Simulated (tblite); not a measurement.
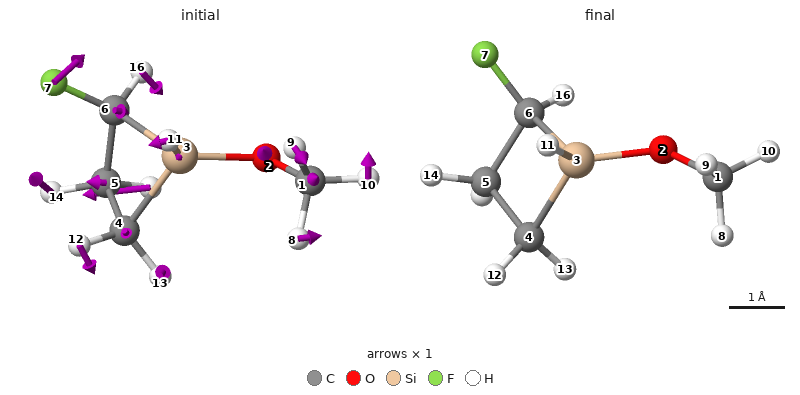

The structure of C4H9FOSi before (left) and after (right) a relaxation, at one scale. The purple arrows give the displacements, at their true length.

Style: ball-and-stick. Shown at a tilt.

The calculation used GFN2-xTB geometry optimisation, gas phase (tblite 0.8.0). 

### What changed between the two?

An H atom moves most after the best rigid fit: 1.28 Å. By element the largest moves are H 1.28 Å, F 0.95 Å, O 0.54 Å, C 0.39 Å, Si 0.11 Å. Among the contacts that change: O–Si 1.694 → 1.616 Å, C–Si 1.854 → 1.914 Å, C–Si 1.874 → 1.915 Å, C–C 1.502 → 1.542 Å. Bond angles that change, for instance: C–O–Si 107.3° → 129.2°, O–Si–C 112.2° → 120.7°, F–C–H 113.6° → 105.5°. Among other motions, torsion angles change about C–C by about 50°, C–C by about 45°, C–Si by about 35°. The energy falls by 92.6 kJ/mol in 115 geometry steps. The run took 0.61 s on 1 thread of Arm Neoverse V2, on a shared host.
